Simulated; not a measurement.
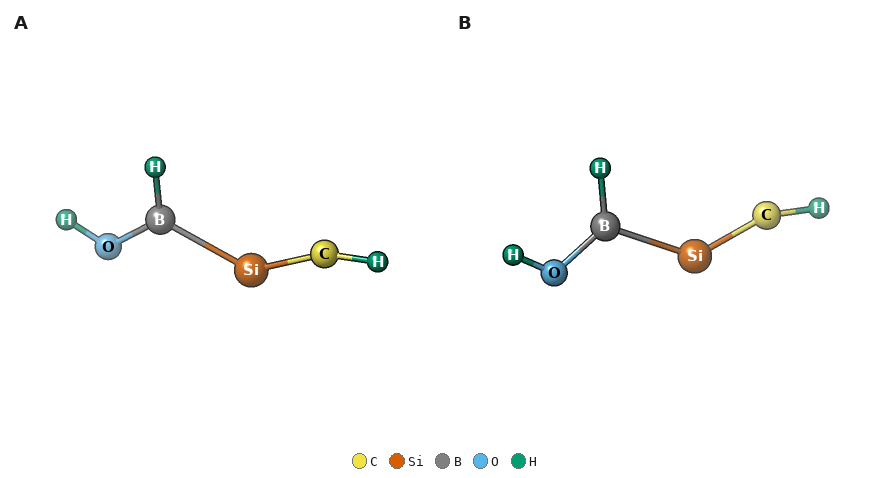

Distant atoms are faded towards the background colour. Computed geometry: PBE0-D4/def2-TZVP optimisation. No frequency run is at hand to confirm it as a minimum.

### Can A be turned into B by a rotation alone?

Yes. They are the same structure, CH3BOSi, seen from two directions. With point group Cs it is achiral, so its mirror image would be the same too.

The PBE0-D4/def2-TZVP run behind this (7 atoms in its input) took 7.5 s of wall time on 2 threads of AMD EPYC 9R45. The host was shared, and the program was a development build.
